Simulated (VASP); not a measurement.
# InSe: structure and properties in VASP, part 2 of 5

Aim: relax InSe with r2SCAN, compute its properties on that cell and hold them against experiment. The start is a cell from a database of measured crystal structures.

VASP 6.6.1; r2SCAN; plane waves and PAW (In_d, Se).

So far, gap on the k-mesh (eV): step 2 (relaxing cell and atoms (r2SCAN)) 0.896. The relaxed cell has a = 4.046, c = 17.330 Å (conventional setting).

The database entry behind the starting cell differs from later determinations by our own check (c about 1.7 % long), so it need not match the best structure at ambient conditions.

**3. Second relaxation**

A relaxation keeps the plane waves of the cell it began with, so it is repeated from the new cell, on a basis made for it.

The input, INCAR:

```
SYSTEM = InSe
PREC = Accurate
ENCUT = 400
EDIFF = 1E-06
NELM = 100
ISMEAR = 0
SIGMA = 0.05
LREAL = .FALSE.
ALGO = Normal
METAGGA = R2SCAN
LASPH = .TRUE.
NBANDS = 47
LORBIT = 11
LWAVE = .FALSE.
LCHARG = .FALSE.
KPAR = 4
IBRION = 2
NSW = 60
ISIF = 3
EDIFFG = -0.01
```

The input, POSCAR:

```
InSe
1.0
    4.0456733163      0.0000000000      0.0000000000
   -2.0228366581      3.5036558673      0.0000000000
    0.0000000000      0.0000000000     17.3295951899
In Se
4 4
Direct
    0.3333333333      0.6666666667      0.1692908046
    0.6666666667      0.3333333333      0.6692908046
    0.3333333333      0.6666666667      0.3307091954
    0.6666666667      0.3333333333      0.8307091954
    0.3333333333      0.6666666667      0.5966798969
    0.6666666667      0.3333333333      0.0966798969
    0.3333333333      0.6666666667      0.9033201031
    0.6666666667      0.3333333333      0.4033201031
```

The input, KPOINTS:

```
Automatic mesh
0
Gamma
6 6 2
0 0 0
```

Potentials, in the order of the species: In_d and Se (PBE family, release 64).

Started as:

```
> mpirun -np 4 vasp_std
```

The program printed:

```text
[banner, memory and clock lines left out]
running    4 mpi-ranks, on    1 nodes
 distrk:  each k-point on    1 cores,    4 groups
 distr:  one band on    1 cores,    1 groups

 POSCAR found type information on POSCAR InSe
 POSCAR found :  2 types and       8 ions
 [... a notice as in an earlier step ...]

 LDA part: xc-table for (None), standard interpolation
 POSCAR, INCAR and KPOINTS ok, starting setup
 FFT: planning ... GRIDC
 FFT: planning ... GRID_SOFT
 FFT: planning ... GRID
 WAVECAR not read
 entering main loop
       N       E                     dE             d eps       ncg     rms          rms(c)
DAV:   1     0.591671426252E+03    0.59167E+03   -0.30273E+04  1332   0.153E+03
DAV:   2    -0.612991469407E+02   -0.65297E+03   -0.63517E+03  1316   0.420E+02
DAV:   3    -0.161063439411E+03   -0.99764E+02   -0.96574E+02  1583   0.186E+02
DAV:   4    -0.167390581157E+03   -0.63271E+01   -0.62822E+01  1545   0.467E+01
DAV:   5    -0.167665525153E+03   -0.27494E+00   -0.27482E+00  1751   0.920E+00    0.128E+01
DAV:   6    -0.152846652089E+03    0.14819E+02   -0.65985E+00  1681   0.406E+01    0.680E+00
DAV:   7    -0.152919488508E+03   -0.72836E-01   -0.18455E+00  1593   0.636E+00    0.325E+00
DAV:   8    -0.152949878762E+03   -0.30390E-01   -0.78976E-02  1888   0.247E+00    0.921E-01
DAV:   9    -0.152947236472E+03    0.26423E-02   -0.29192E-02  1570   0.971E-01    0.340E-01
DAV:  10    -0.152948124968E+03   -0.88850E-03   -0.34612E-03  1775   0.432E-01    0.222E-01
DAV:  11    -0.152948424206E+03   -0.29924E-03   -0.55620E-04  1792   0.126E-01    0.168E-01
DAV:  12    -0.152948438920E+03   -0.14713E-04   -0.70942E-05  1813   0.588E-02    0.512E-02
DAV:  13    -0.152948404270E+03    0.34650E-04   -0.89731E-05  1649   0.532E-02    0.234E-02
DAV:  14    -0.152948405456E+03   -0.11863E-05   -0.50174E-06  1308   0.125E-02    0.266E-02
DAV:  15    -0.152948405349E+03    0.10726E-06   -0.44055E-07   954   0.604E-03
   1 F= -.15294841E+03 E0= -.15294841E+03  d E =-.152948E+03
 curvature:   0.00 expect dE= 0.000E+00 dE for cont linesearch  0.000E+00
 trial: gam= 0.00000 g(F)=  0.378E-06 g(S)=  0.664E-04 ort = 0.000E+00 (trialstep = 0.100E+01)
 search vector abs. value=  0.668E-04
 bond charge predicted
       N       E                     dE             d eps       ncg     rms          rms(c)
DAV:   1    -0.152948616813E+03   -0.21136E-03   -0.74053E-03  1501   0.449E-01    0.809E-02
DAV:   2    -0.152948509727E+03    0.10709E-03   -0.31453E-04  1902   0.186E-01    0.480E-02
DAV:   3    -0.152948455753E+03    0.53975E-04   -0.70477E-05  1552   0.674E-02    0.187E-02
DAV:   4    -0.152948450626E+03    0.51261E-05   -0.28917E-05  1884   0.312E-02    0.102E-02
DAV:   5    -0.152948450285E+03    0.34148E-06   -0.29989E-06  1231   0.132E-02
   2 F= -.15294845E+03 E0= -.15294845E+03  d E =-.449362E-04
 trial-energy change:   -0.000045  1 .order   -0.000049   -0.000067   -0.000030
 step:   1.8281(harm=  1.8281)  dis= 0.00011  next Energy=  -152.948466 (dE=-0.610E-04)
 reached required accuracy - stopping structural energy minimisation
```

The job ended after 2.5 min (4 MPI ranks of Intel Xeon 6975P-C (Granite Rapids), shared host; peak memory 1.4 GiB).

From OUTCAR (step 3):

```text
  LATTYP: Found a hexagonal cell.
 ALAT       =     4.0456733163
 C/A-ratio  =     4.2834885160

 Found     14 irreducible k-points:

   dimension x,y,z NGX =    28 NGY =   28 NGZ =  120
   dimension x,y,z NGXF=    56 NGYF=   56 NGZF=  240

   ENCUT  =  400.0 eV  29.40 Ry    5.42 a.u.   6.60  6.60 28.26*2*pi/ulx,y,z

   NELECT =      76.0000    total number of electrons

 E-fermi :   3.5737

 k-point     1 :       0.0000    0.0000    0.0000
  band No.  band energies     occupation
    ...
     34       2.0861      2.00000
     35       2.0861      2.00000
     36       2.1665      2.00000
     37       2.1665      2.00000
     38       3.3137      2.00000
     39       4.2147      0.00000
     40       5.2046      0.00000
     41       5.8869      0.00000
     42       5.9102      0.00000
     43       7.9427      0.00000
    ...

 k-point     2 :       0.1667    0.0000    0.0000
  band No.  band energies     occupation
    ...
     34       1.7597      2.00000
     35       1.7881      2.00000
     36       1.9059      2.00000
     37       2.4085      2.00000
     38       3.1072      2.00000
     39       5.3582      0.00000
     40       5.7858      0.00000
     41       6.3700      0.00000
     42       6.6156      0.00000
     43       7.3476      0.00000
    ...

  Total       -0.0210792     -0.0210792      0.0409462     -0.0000000      0.0000000     -0.0000000
  in kB       -0.1374831     -0.1374831      0.2670601     -0.0000000      0.0000000     -0.0000000
  external PRESSURE =      -0.0026354 kB  Pullay stress =       0.0000000 kB

  energy-cutoff  :      400.00
  volume of cell :      245.65
      direct lattice vectors                 reciprocal lattice vectors
     4.044672219 -0.000000000  0.000000000     0.247238823  0.142743401  0.000000000
    -2.022336110  3.502788892 -0.000000000     0.000000000  0.285486802  0.000000000
     0.000000000 -0.000000000 17.338731053    -0.000000000 -0.000000000  0.057674348

 POSITION                                       TOTAL-FORCE (eV/Angst)
 -----------------------------------------------------------------------------------
     -0.00000      2.33519      2.93523         0.000000      0.000000      0.007826
      2.02234      1.16760     11.60459        -0.000000      0.000000      0.007826
     -0.00000      2.33519      5.73414         0.000000     -0.000000     -0.007826
      2.02234      1.16760     14.40350        -0.000000      0.000000     -0.007826
     -0.00000      2.33519     10.34564        -0.000000     -0.000000     -0.001008
      2.02234      1.16760      1.67628         0.000000     -0.000000     -0.001008
     -0.00000      2.33519     15.66245        -0.000000      0.000000      0.001008
      2.02234      1.16760      6.99309         0.000000     -0.000000      0.001008
 -----------------------------------------------------------------------------------
    total drift:                               -0.000000      0.000000     -0.000000

  FREE ENERGIE OF THE ION-ELECTRON SYSTEM (eV)
  ---------------------------------------------------
  free  energy   TOTEN  =      -152.9484502849 eV

  energy  without entropy=     -152.9484502849  energy(sigma->0) =     -152.94845028

 total charge
# of ion       s       p       d       tot
------------------------------------------
    1        0.848   0.689   9.884  11.420
    2        0.848   0.689   9.884  11.420
    3        0.848   0.689   9.884  11.420
    4        0.848   0.689   9.884  11.420
    5        1.466   2.387   0.022   3.874
    6        1.466   2.387   0.022   3.874
    7        1.466   2.387   0.022   3.874
    8        1.466   2.387   0.022   3.874
--------------------------------------------------
tot          9.253  12.301  39.624  61.178

[... 4 parts as in an earlier step ...]

[... 7 further parts left out ...]
```

Little changed from the start: no atom moved by 0.005 Å and no cell edge by 0.1 %.

This step gave:

```
free energy (TOTEN)             : -152.9485 eV
Fermi energy                    : 3.574 eV
pressure                        : -2.64e-4 GPa
SCF cycles over all ionic steps : 20
gap on the k-mesh               : 0.9010 eV
least direct gap on the k-mesh  : 0.9010 eV
```

It ends with a largest force of 0.008 eV/Å and a pressure of 0.00 GPa. The volume moved by under 0.01 %, so the volume is settled.

**4. Single point with fields (r2SCAN)**

A single point on the relaxed cell gives a clean self-consistent state, with density, ELF and potential written out.

INCAR, as its differences from that of step 3:

```diff
@@ -14,7 +14,5 @@
 LWAVE = .FALSE.
-LCHARG = .FALSE.
-KPAR = 4
-IBRION = 2
-NSW = 60
-ISIF = 3
-EDIFFG = -0.01
+LCHARG = .TRUE.
+ISIF = 2
+LELF = .TRUE.
+LVHAR = .TRUE.
```

The input, POSCAR:

```
InSe
1.0
    4.0446722194      0.0000000000      0.0000000000
   -2.0223361096      3.5027888919      0.0000000000
    0.0000000000      0.0000000000     17.3387310529
In Se
4 4
Direct
    0.3333333333      0.6666666667      0.1692873167
    0.6666666667      0.3333333333      0.6692873167
    0.3333333333      0.6666666667      0.3307126833
    0.6666666667      0.3333333333      0.8307126833
    0.3333333333      0.6666666667      0.5966781567
    0.6666666667      0.3333333333      0.0966781567
    0.3333333333      0.6666666667      0.9033218433
    0.6666666667      0.3333333333      0.4033218433
```

KPOINTS is that of step 3.

Started as:

```
> mpirun -np 4 vasp_std
```

The program printed:

```text
[banner, memory and clock lines left out]
running    4 mpi-ranks, on    1 nodes
 distrk:  each k-point on    4 cores,    1 groups
 distr:  one band on    1 cores,    4 groups

 POSCAR found type information on POSCAR InSe
 POSCAR found :  2 types and       8 ions
 [... a notice as in an earlier step ...]

 LDA part: xc-table for (None), standard interpolation
|                                                                             |
|           W    W    AA    RRRRR   N    N  II  N    N   GGGG   !!!           |
|           W    W   A  A   R    R  NN   N  II  NN   N  G    G  !!!           |
|           W    W  A    A  R    R  N N  N  II  N N  N  G       !!!           |
|           W WW W  AAAAAA  RRRRR   N  N N  II  N  N N  G  GGG   !            |
|           WW  WW  A    A  R   R   N   NN  II  N   NN  G    G                |
|           W    W  A    A  R    R  N    N  II  N    N   GGGG   !!!           |
|                                                                             |
|     The number of bands has been changed from the values supplied in        |
|     The orbitals not found in the WAVECAR file will be initialized with     |
|     random numbers, which is usually adequate. For correlated               |
|     calculations, however, you should redo the groundstate calculation.     |
|     I found NBANDS = 47. Now, NBANDS = 48.                                  |
|                                                                             |

 POSCAR, INCAR and KPOINTS ok, starting setup
 FFT: planning ... GRIDC
 FFT: planning ... GRID_SOFT
 FFT: planning ... GRID
 WAVECAR not read
 entering main loop
       N       E                     dE             d eps       ncg     rms          rms(c)
DAV:   1     0.590361636477E+03    0.59036E+03   -0.29876E+04  1344   0.149E+03
DAV:   2    -0.602307658790E+02   -0.65059E+03   -0.62991E+03  1352   0.416E+02
DAV:   3    -0.161233604251E+03   -0.10100E+03   -0.97971E+02  1648   0.183E+02
DAV:   4    -0.167414418184E+03   -0.61808E+01   -0.61392E+01  1608   0.459E+01
DAV:   5    -0.167665451755E+03   -0.25103E+00   -0.25089E+00  1808   0.888E+00    0.126E+01
DAV:   6    -0.152847807285E+03    0.14818E+02   -0.65279E+00  1728   0.398E+01    0.680E+00
DAV:   7    -0.152920548941E+03   -0.72742E-01   -0.18103E+00  1592   0.625E+00    0.324E+00
DAV:   8    -0.152950195596E+03   -0.29647E-01   -0.76955E-02  1896   0.240E+00    0.912E-01
DAV:   9    -0.152947369562E+03    0.28260E-02   -0.28100E-02  1600   0.966E-01    0.344E-01
DAV:  10    -0.152948217703E+03   -0.84814E-03   -0.32972E-03  1744   0.404E-01    0.240E-01
DAV:  11    -0.152948519901E+03   -0.30220E-03   -0.53554E-04  1896   0.118E-01    0.189E-01
DAV:  12    -0.152948529463E+03   -0.95618E-05   -0.68631E-05  1760   0.557E-02    0.564E-02
DAV:  13    -0.152948486309E+03    0.43153E-04   -0.11433E-04  1592   0.595E-02    0.267E-02
DAV:  14    -0.152948487791E+03   -0.14821E-05   -0.63599E-06  1344   0.143E-02    0.307E-02
DAV:  15    -0.152948487647E+03    0.14414E-06   -0.54846E-07   832   0.631E-03
   1 F= -.15294849E+03 E0= -.15294849E+03  d E =-.731894E-15
```

Wall time 91 s (4 MPI ranks); peak memory 0.79 GiB; 4.7 min of CPU time.

OUTCAR, selected parts (step 4):

```text
  LATTYP: Found a hexagonal cell.
 ALAT       =     4.0446722194
 C/A-ratio  =     4.2868074624

 Found     14 irreducible k-points:

   k-points           NKPTS =     14   k-points in BZ     NKDIM =     14   number of bands    NBANDS=     48

   ENCUT  =  400.0 eV  29.40 Ry    5.42 a.u.   6.60  6.60 28.28*2*pi/ulx,y,z

   NELECT =      76.0000    total number of electrons

 E-fermi :   3.5737

 k-point     1 :       0.0000    0.0000    0.0000
  band No.  band energies     occupation
    ...
     34       2.0863      2.00000
     35       2.0863      2.00000
     36       2.1667      2.00000
     37       2.1667      2.00000
     38       3.3138      2.00000
     39       4.2145      0.00000
     40       5.2045      0.00000
     41       5.8867      0.00000
     42       5.9100      0.00000
     43       7.9427      0.00000
    ...

 k-point     2 :       0.1667   -0.0000    0.0000
  band No.  band energies     occupation
    ...
     34       1.7599      2.00000
     35       1.7883      2.00000
     36       1.9061      2.00000
     37       2.4085      2.00000
     38       3.1073      2.00000
     39       5.3582      0.00000
     40       5.7858      0.00000
     41       6.3699      0.00000
     42       6.6155      0.00000
     43       7.3475      0.00000
    ...

  Total       -0.0119849     -0.0119849      0.0340369     -0.0000000      0.0000000      0.0000000
  in kB       -0.0781680     -0.0781680      0.2219964     -0.0000000      0.0000000      0.0000000
  external PRESSURE =       0.0218868 kB  Pullay stress =       0.0000000 kB

  energy-cutoff  :      400.00
  volume of cell :      245.65
      direct lattice vectors                 reciprocal lattice vectors
     4.044672219  0.000000000  0.000000000     0.247238823  0.142743401  0.000000000
    -2.022336110  3.502788892  0.000000000     0.000000000  0.285486802  0.000000000
     0.000000000  0.000000000 17.338731053     0.000000000  0.000000000  0.057674348

 POSITION                                       TOTAL-FORCE (eV/Angst)
 -----------------------------------------------------------------------------------
     -0.00000      2.33519      2.93523        -0.000000      0.000000      0.006561
      2.02234      1.16760     11.60459         0.000000     -0.000000      0.006561
     -0.00000      2.33519      5.73414        -0.000000      0.000000     -0.006561
      2.02234      1.16760     14.40350        -0.000000     -0.000000     -0.006561
     -0.00000      2.33519     10.34564         0.000000     -0.000000     -0.000206
      2.02234      1.16760      1.67628        -0.000000     -0.000000     -0.000206
     -0.00000      2.33519     15.66245         0.000000     -0.000000      0.000206
      2.02234      1.16760      6.99309        -0.000000     -0.000000      0.000206
 -----------------------------------------------------------------------------------
    total drift:                               -0.000000      0.000000      0.000000

  FREE ENERGIE OF THE ION-ELECTRON SYSTEM (eV)
  ---------------------------------------------------
  free  energy   TOTEN  =      -152.9484876474 eV

  energy  without entropy=     -152.9484876474  energy(sigma->0) =     -152.94848765

 total charge
# of ion       s       p       d       tot
------------------------------------------
    1        0.848   0.689   9.884  11.420
    2        0.848   0.689   9.884  11.420
    3        0.848   0.689   9.884  11.420
    4        0.848   0.689   9.884  11.420
    5        1.466   2.387   0.022   3.874
    6        1.466   2.387   0.022   3.874
    7        1.466   2.387   0.022   3.874
    8        1.466   2.387   0.022   3.874
--------------------------------------------------
tot          9.253  12.301  39.624  61.179

[... 4 parts as in an earlier step ...]

[... 6 further parts left out ...]
```

Numbers from this step:

```
SCF cycles                     : 15
bands                          : 48
pressure                       : 0.002189 GPa
gap on the k-mesh              : 0.9007 eV
least direct gap on the k-mesh : 0.9007 eV
```

Valence electrons inside each PAW sphere by angular momentum. Sphere charges, by row:

```csv
atom,s (e),p (e),d (e),tot (e)
In1,0.848,0.689,9.884,11.42
In2,0.848,0.689,9.884,11.42
In3,0.848,0.689,9.884,11.42
In4,0.848,0.689,9.884,11.42
Se5,1.466,2.387,0.022,3.874
Se6,1.466,2.387,0.022,3.874
Se7,1.466,2.387,0.022,3.874
Se8,1.466,2.387,0.022,3.874
```

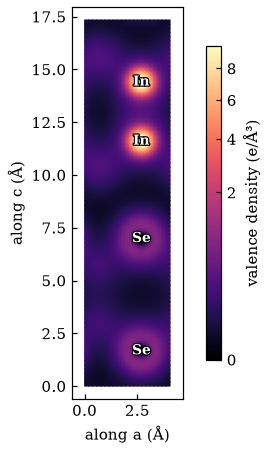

Valence density in the ac plane at fractional y = 0.333, with atoms of In and Se within 0.2 Å of it. It is the smooth field of the valence electrons, not physical close to the nuclei. The colour scale is stretched toward low values.

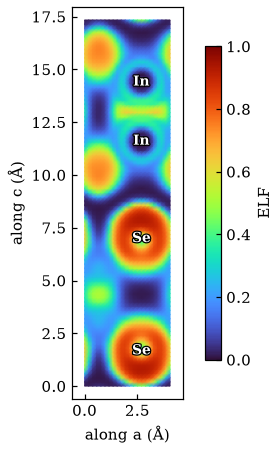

ELF in the ac plane at fractional y = 0.333, with atoms of In and Se within 0.2 Å of it. It is the smooth field of the valence electrons, not physical close to the nuclei.

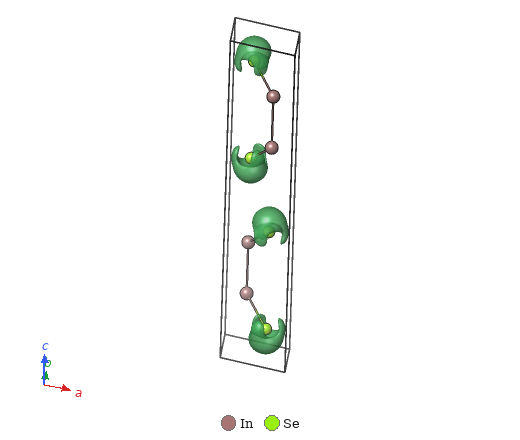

Surface of ELF = 0.85.

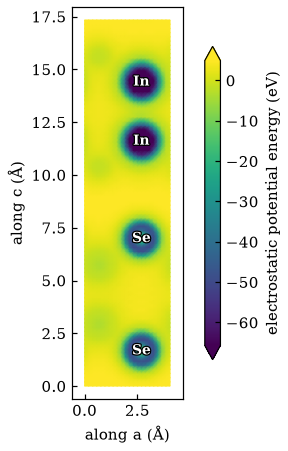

Electrostatic potential energy in the ac plane at fractional y = 0.333, with atoms of In and Se within 0.2 Å of it. With pseudopotentials it is smooth inside the atoms' cores, unlike the true potential.

In this run the pressure is 0.00 GPa, small enough to go on.

[end of part 2 of 5]

[Lines on the potential files, build, host, timing and source positions are cut from VASP's logs without a mark.]

[Logs are printed without paths, hosts, clocks, repeated set-up lines and the standing remarks that a program may print on its own settings, such as how far it seeks lower states.]

[Hosts, paths, dates, database ids (printed as entryN), source tags and the programs' standing remarks are cut or masked in the printed files.]

[A measured line is paired with the nearest computed mode of its activity, which favours agreement.]

[In band tables of VASP the shares of atoms and orbitals are scaled to a sum of 1 inside the atoms' spheres.]
